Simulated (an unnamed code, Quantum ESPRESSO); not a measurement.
# Gate doping of 1T-HgBrI, 1 layer, part 2 of 7

How rigid are the bands of 1T-HgBrI, 1 layer under field-effect doping?

Quantum ESPRESSO 7.5; plane-wave DFT, PBE, GBRV ultrasoft pseudopotentials; geometry by the unnamed code with PAW datasets.

So far: The structure; Relaxation with the unnamed code.

### Step 3. Self-consistent run: neutral sheet, no gate

The neutral sheet is the reference for densities and bands.

Level of this step: plane-wave DFT, PBE, GBRV ultrasoft pseudopotentials (Quantum ESPRESSO 7.5).

Contents of g0.in:

```
&control
  prefix = 'g0'
  outdir = './out'
  pseudo_dir = './pseudo'
  calculation = 'scf'
  tprnfor = .true.
  tefield = .true.
  dipfield = .true.
/
&system
  ibrav = 0
  nat = 3
  ntyp = 3
  ecutwfc = 40
  ecutrho = 200
  occupations = 'smearing'
  smearing = 'fd'
  degauss = 0.004
  edir = 3
  emaxpos = 0.219567
  eopreg = 0.01
  eamp = 0.0
  nbnd = 19
/
&electrons
  conv_thr = 1e-07
  mixing_beta = 0.4
  electron_maxstep = 120
  mixing_mode = 'local-TF'
/
ATOMIC_SPECIES
  I   126.9045  i_pbe_v1.uspp.F.UPF
  Hg  200.5920  hg_pbe_v1.uspp.F.UPF
  Br  79.9040  br_pbe_v1.4.uspp.F.UPF
CELL_PARAMETERS angstrom
  4.26680245090131 0.00000000000000 0.00000000000000
  -2.13340122545065 3.69515931541024 0.00000000000000
  0.00000000000000 0.00000000000000 25.04679076850000
ATOMIC_POSITIONS crystal
  I   0.666666666667 0.333333333333 0.434598354141
  Hg  -0.000000000000 -0.000000000000 0.505115192171
  Br  0.333333333333 0.666666666667 0.566682667688
K_POINTS automatic
  12 12 1 0 0 0
```

The run is started by

```
$ OMP_NUM_THREADS=1 mpirun -n 4 pw.x -nk 4 -in g0.in > g0.out
```

The log of the run:

```text
Program PWSCF v.7.5 starts
[citation notice left out]

     Parallel version (MPI & OpenMP), running on       4 processor cores
     Number of MPI processes:                 4
     Threads/MPI process:                     1

     MPI processes distributed on     1 nodes
[...]
Current dimensions of program PWSCF are:
     Max number of different atomic species (ntypx) = 10
     Max number of k-points (npk) =  40000
     Max angular momentum in pseudopotentials (lmaxx) =  4
     Presently no symmetry can be used with electric field

     K-points division:     npool     =       4
     Subspace diagonalization in iterative solution of the eigenvalue problem:
     a serial algorithm will be used

     G-vector sticks info
     --------------------
     sticks:   dense  smooth     PW     G-vecs:    dense   smooth      PW
     Sum         913     721    223               127065    91031   16013

     Using Slab Decomposition

     bravais-lattice index     =            0
     lattice parameter (alat)  =       8.0631  a.u.
     unit-cell volume          =    2664.9213 (a.u.)^3
     number of atoms/cell      =            3
     number of atomic types    =            3
     number of electrons       =        26.00
     number of Kohn-Sham states=           19
     kinetic-energy cutoff     =      40.0000  Ry
     charge density cutoff     =     200.0000  Ry
     scf convergence threshold =      1.0E-07
     mixing beta               =       0.4000
     number of iterations used =            8  local-TF  mixing
     Exchange-correlation=  SLA  PW   PBX  PBC
                           (   1   4   3   4   0   0   0)

     celldm(1)=   8.063088  celldm(2)=   0.000000  celldm(3)=   0.000000
     celldm(4)=   0.000000  celldm(5)=   0.000000  celldm(6)=   0.000000

     crystal axes: (cart. coord. in units of alat)
               a(1) = (   1.000000   0.000000   0.000000 )
               a(2) = (  -0.500000   0.866025   0.000000 )
               a(3) = (   0.000000   0.000000   5.870155 )

     reciprocal axes: (cart. coord. in units 2 pi/alat)
               b(1) = (  1.000000  0.577350 -0.000000 )
               b(2) = (  0.000000  1.154701  0.000000 )
               b(3) = (  0.000000 -0.000000  0.170353 )

     PseudoPot. # 1 for I  read from file:
     ./pseudo/i_pbe_v1.uspp.F.UPF
     Pseudo is Ultrasoft + core correction, Zval =  7.0
     Generated by new atomic code, or converted to UPF format
     Using radial grid of  893 points,  6 beta functions with:
                l(1) =   0
                l(2) =   0
                l(3) =   1
                l(4) =   1
                l(5) =   2
                l(6) =   2
     Q(r) pseudized with  8 coefficients,  rinner =    1.500   1.500   1.500
                                                       1.500   1.500

     PseudoPot. # 2 for Hg read from file:
     ./pseudo/hg_pbe_v1.uspp.F.UPF
     Pseudo is Ultrasoft + core correction, Zval = 12.0
     Generated by new atomic code, or converted to UPF format
     Using radial grid of  985 points,  6 beta functions with:
                l(1) =   0
                l(2) =   0
                l(3) =   1
                l(4) =   1
                l(5) =   2
                l(6) =   2
     Q(r) pseudized with  8 coefficients,  rinner =    2.000   2.000   2.000
                                                       2.000   2.000

     PseudoPot. # 3 for Br read from file:
     ./pseudo/br_pbe_v1.4.uspp.F.UPF
     Pseudo is Ultrasoft + core correction, Zval =  7.0
     Generated by new atomic code, or converted to UPF format
     Using radial grid of  879 points,  6 beta functions with:
                l(1) =   0
                l(2) =   0
                l(3) =   1
                l(4) =   1
                l(5) =   2
                l(6) =   2
     Q(r) pseudized with  8 coefficients,  rinner =    1.100   1.100   1.100
                                                       1.100   1.100

     atomic species   valence    mass     pseudopotential
     I                 7.00   126.90450     I ( 1.00)
     Hg               12.00   200.59200     Hg( 1.00)
     Br                7.00    79.90400     Br( 1.00)

     No symmetry found

   Cartesian axes

     site n.     atom                  positions (alat units)
         1        I      tau(   1) = (   0.5000000   0.2886751   2.5511596  )
         2        Hg     tau(   2) = (   0.0000000   0.0000000   2.9651044  )
         3        Br     tau(   3) = (  -0.0000000   0.5773503   3.3265150  )

     number of k points=    74  Fermi-Dirac smearing, width (Ry)=  0.0040
                       cart. coord. in units 2pi/alat
        k(    1) = (   0.0000000   0.0000000   0.0000000), wk =   0.0138889
        k(    2) = (   0.0000000   0.0962250   0.0000000), wk =   0.0277778
        k(    3) = (   0.0000000   0.1924501   0.0000000), wk =   0.0277778
        k(    4) = (   0.0000000   0.2886751   0.0000000), wk =   0.0277778
        k(    5) = (   0.0000000   0.3849002   0.0000000), wk =   0.0277778
        k(    6) = (   0.0000000   0.4811252   0.0000000), wk =   0.0277778
        k(    7) = (   0.0000000  -0.5773503   0.0000000), wk =   0.0138889
        k(    8) = (   0.0833333   0.0481125   0.0000000), wk =   0.0277778
        k(    9) = (   0.0833333   0.1443376   0.0000000), wk =   0.0277778
        k(   10) = (   0.0833333   0.2405626   0.0000000), wk =   0.0277778
[...]
k(   74) = (  -0.5000000  -0.8660254   0.0000000), wk =   0.0138889

     Dense  grid:   127065 G-vectors     FFT dimensions: (  40,  40, 216)

     Smooth grid:    91031 G-vectors     FFT dimensions: (  36,  36, 192)

     Check: negative core charge=   -0.000001

     Initial potential from superposition of free atoms

     starting charge      25.9998, renormalised to      26.0000

     negative rho (up, down):  2.545E-04 0.000E+00

     Adding external electric field

     Computed dipole along edir(3) :
        Dipole               -0.0003 Ry au,         -0.0007 Debye
        Dipole field         -0.0000 Ry au,

        Potential amp.        0.0001 Ry
        Total length         46.8583 bohr

     Starting wfcs are   17 randomized atomic wfcs +    2 random wfcs

     Self-consistent Calculation

     iteration #  1     ecut=    40.00 Ry     beta= 0.40
     Davidson diagonalization with overlap
[...]
iteration #  6     ecut=    40.00 Ry     beta= 0.40
[...]
negative rho (up, down):  7.143E-03 0.000E+00

[...]
Dipole                0.0210 Ry au,          0.0533 Debye
[...]
total energy              =    -220.34439736 Ry
     estimated scf accuracy    <       0.00051108 Ry

     iteration #  7     ecut=    40.00 Ry     beta= 0.40
[...]
c_bands:  1 eigenvalues not converged
     c_bands:  1 eigenvalues not converged
     c_bands:  1 eigenvalues not converged
     c_bands:  1 eigenvalues not converged
[...]
negative rho (up, down):  5.698E-03 0.000E+00

[...]
Dipole                0.0020 Ry au,          0.0052 Debye
[...]
total energy              =    -220.34435053 Ry
     estimated scf accuracy    <       0.00017873 Ry

     iteration #  8     ecut=    40.00 Ry     beta= 0.40
[...]
negative rho (up, down):  3.077E-03 0.000E+00

[...]
Dipole               -0.0354 Ry au,         -0.0899 Debye
[...]
total energy              =    -220.34427804 Ry
     estimated scf accuracy    <       0.00009768 Ry

     iteration #  9     ecut=    40.00 Ry     beta= 0.40
[...]
negative rho (up, down):  2.537E-03 0.000E+00

[...]
Dipole               -0.0491 Ry au,         -0.1247 Debye
[...]
total energy              =    -220.34426047 Ry
     estimated scf accuracy    <       0.00014869 Ry

     iteration # 10     ecut=    40.00 Ry     beta= 0.40
[...]
negative rho (up, down):  1.287E-03 0.000E+00

[...]
Dipole               -0.0698 Ry au,         -0.1774 Debye
[...]
total energy              =    -220.34422281 Ry
     estimated scf accuracy    <       0.00007136 Ry

     iteration # 11     ecut=    40.00 Ry     beta= 0.40
[...]
negative rho (up, down):  9.874E-04 0.000E+00

[...]
Dipole               -0.0733 Ry au,         -0.1862 Debye
[...]
total energy              =    -220.34422786 Ry
     estimated scf accuracy    <       0.00001423 Ry

     iteration # 12     ecut=    40.00 Ry     beta= 0.40
[...]
negative rho (up, down):  5.284E-04 0.000E+00

[...]
Dipole               -0.0769 Ry au,         -0.1955 Debye
[...]
total energy              =    -220.34422885 Ry
     estimated scf accuracy    <       0.00000691 Ry

     iteration # 13     ecut=    40.00 Ry     beta= 0.40
[...]
negative rho (up, down):  3.305E-04 0.000E+00

[...]
Dipole               -0.0784 Ry au,         -0.1993 Debye
[...]
total energy              =    -220.34422928 Ry
     estimated scf accuracy    <       0.00000101 Ry

     iteration # 14     ecut=    40.00 Ry     beta= 0.40
[...]
negative rho (up, down):  1.763E-04 0.000E+00

[...]
Dipole               -0.0799 Ry au,         -0.2030 Debye
[...]
total energy              =    -220.34422935 Ry
     estimated scf accuracy    <       0.00000060 Ry

     iteration # 15     ecut=    40.00 Ry     beta= 0.40
[...]
negative rho (up, down):  1.538E-04 0.000E+00

[...]
Dipole               -0.0804 Ry au,         -0.2044 Debye
[...]
total energy              =    -220.34422941 Ry
     estimated scf accuracy    <       0.00000010 Ry

     iteration # 16     ecut=    40.00 Ry     beta= 0.40
[...]
negative rho (up, down):  1.507E-04 0.000E+00

[...]
Dipole               -0.0803 Ry au,         -0.2040 Debye
[...]
End of self-consistent calculation

          k = 0.0000 0.0000 0.0000 ( 11393 PWs)   bands (ev):

   -17.7180 -15.6474  -9.7829  -9.7829  -9.6116  -9.3744  -9.3744  -7.5106
    -4.9584  -4.8464  -4.8464  -3.8607  -3.8607  -2.2325   0.6758   1.8531
     2.2239   2.5534   3.0720

          k = 0.0000 0.0962 0.0000 ( 11322 PWs)   bands (ev):

   -17.7057 -15.6278  -9.7718  -9.7696  -9.5922  -9.3815  -9.3753  -7.5387
    -5.0116  -4.9244  -4.8885  -4.0873  -3.8911  -2.0720   0.9271   1.8468
     2.2515   2.4657   2.8494

          k = 0.0000 0.1925 0.0000 ( 11340 PWs)   bands (ev):

   -17.6721 -15.5722  -9.7449  -9.7304  -9.5398  -9.4023  -9.3729  -7.6241
    -5.3731  -5.0106  -4.8785  -4.5348  -3.9606  -1.8155   1.2852   1.8930
     2.3927   2.6072   3.0489

          k = 0.0000 0.2887 0.0000 ( 11374 PWs)   bands (ev):

   -17.6265 -15.4911  -9.7182  -9.6723  -9.4750  -9.4280  -9.3556  -7.7546
    -5.7966  -5.1902  -5.1425  -4.6072  -4.0308  -1.7685   1.2796   2.3207
     2.7637   2.9931   3.3752

          k = 0.0000 0.3849 0.0000 ( 11398 PWs)   bands (ev):

   -17.5812 -15.4034  -9.7052  -9.6250  -9.4820  -9.3736  -9.3192  -7.8852
    -6.2388  -5.4055  -5.3793  -4.4815  -4.0816  -1.9499   1.3196   2.6202
     3.1748   3.4968   3.7294

          k = 0.0000 0.4811 0.0000 ( 11426 PWs)   bands (ev):

   -17.5483 -15.3343  -9.7039  -9.6323  -9.4841  -9.2966  -9.2805  -7.9679
    -6.5912  -5.5217  -5.5146  -4.3791  -4.1107  -2.1620   1.3352   2.7814
     3.4081   3.4610   3.8258

[...]
the Fermi energy is    -3.0500 ev

!    total energy              =    -220.34422943 Ry
     estimated scf accuracy    <       0.00000002 Ry
     smearing contrib. (-TS)   =      -0.00000001 Ry
     internal energy E=F+TS    =    -220.34422943 Ry

     The total energy is F=E-TS. E is the sum of the following terms:
     one-electron contribution =    -817.60770148 Ry
     hartree contribution      =     417.81648841 Ry
     xc contribution           =    -113.53769113 Ry
     ewald contribution        =     292.98464439 Ry
     electric field correction =       0.00003039 Ry

     convergence has been achieved in  16 iterations

     negative rho (up, down):  1.507E-04 0.000E+00

     Forces acting on atoms (cartesian axes, Ry/au):

     atom    1 type  1   force =     0.00000009   -0.00000003   -0.00064544
     atom    2 type  2   force =     0.00000009    0.00000018   -0.00032718
     atom    3 type  3   force =    -0.00000018   -0.00000015    0.00097262

     Total force =     0.001212     Total SCF correction =     0.000346
     SCF correction compared to forces is large: reduce conv_thr to get better values

[...]
=------------------------------------------------------------------------------=
   JOB DONE.
=------------------------------------------------------------------------------=
[key lines of the parts left out:]
Dipole field         -0.0004 Ry au,
```

Hardware: 4 MPI ranks of Arm Neoverse V2, shared host.

Read from the output:

```
free energy                          : -2997.9360 eV
Fermi energy                         : -3.05 eV
dipole along the normal              : -0.04247 e·Å
valence top, on the run's zero       : -3.861 eV
conduction bottom, on the run's zero : -2.249 eV
gap by band count                    : 1.611 eV
```

The run needed 16 iterations to bring the estimated error under 1e-07 Ry.

### Step 4. Density by pp.x

plot_num = 0 writes the valence density.

Contents of g0.rho.in:

```
&inputpp
  prefix = 'g0'
  outdir = './out'
  filplot = 'g0.rho.dat'
  plot_num = 0
/
```

The run is started by

```
$ OMP_NUM_THREADS=1 mpirun -n 4 pp.x -in g0.rho.in > g0.rho.out
```

The log of the run:

```text
[banner, memory and clock lines left out]
Program POST-PROC v.7.5 starts

          URL

     ./out/g0.save/

     IMPORTANT: XC functional enforced from input :
     Exchange-correlation= PBE
                           (   1   4   3   4   0   0   0)
     Any further DFT definition will be discarded
     Please, verify this is what you really want

     Check: negative core charge=   -0.000001

     negative rho (up, down):  1.507E-04 0.000E+00

     Adding external electric field

     Computed dipole along edir(3) :
        Dipole               -0.0803 Ry au,         -0.2040 Debye
        Dipole field         -0.0004 Ry au,

        Potential amp.        0.0355 Ry
        Total length         46.8583 bohr

     Calling punch_plot, plot_num =   0
     Writing data to file  g0.rho.dat
     Message from routine chdens:
     namelist plot not found or invalid, exiting
```

This step gave:

| Quantity | Value |
| --- | --- |
| electrons by integration | 26.00 e |

Mean over planes. Valence density, planar mean against z:

```csv
z (Å),"valence density, planar mean (e/Å³)"
5.0,0
7.5,1.2e-4
10.0,0.134
12.5,0.585
15.0,0.137
17.5,6.3e-5
20.0,0
```

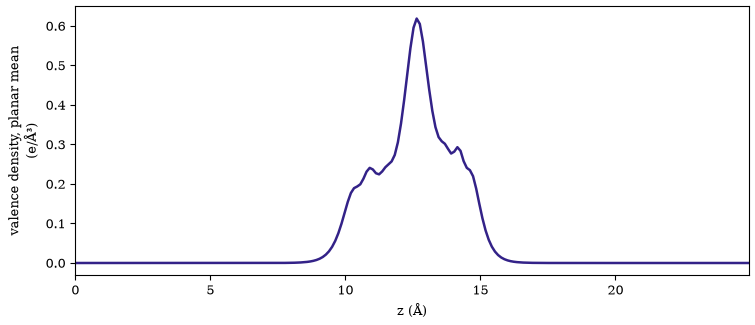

Valence density, planar mean, plotted against z.

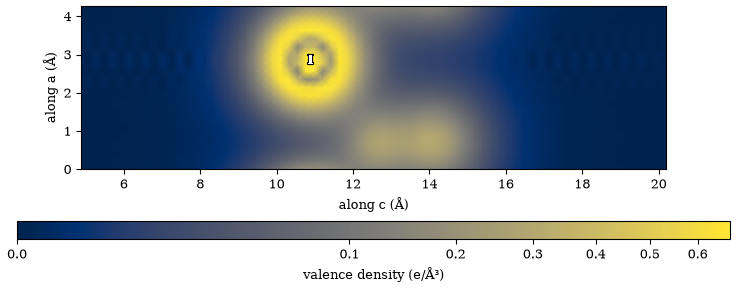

Valence density in the ca plane at fractional y = 0.333, with atoms of I within 0.2 Å of it. It is the smooth field of the valence electrons, not physical close to the nuclei. The colour scale is stretched toward low values. The far vacuum is left out of the map.

### Step 5. Potential by pp.x

The neutral sheet's potential is written as the reference.

Contents of g0.pot.in:

```
&inputpp
  prefix = 'g0'
  outdir = './out'
  filplot = 'g0.pot.dat'
  plot_num = 11
/
```

The run is started by

```
$ OMP_NUM_THREADS=1 mpirun -n 4 pp.x -in g0.pot.in > g0.pot.out
```

(Part 2 of 7 ends here.)

[Logs are printed without paths, hosts, clocks, repeated set-up lines and the standing remarks that a program may print on its own settings, such as how far it seeks lower states.]

[Hosts, paths, dates, database ids (printed as entryN), source tags and the programs' standing remarks are cut or masked in the printed files.]

[Maps of the electrostatic potential energy from the unnamed code leave out the sawtooth potential of an applied field or a dipole correction, so their vacuum need not be flat; planar profiles and work functions include it.]
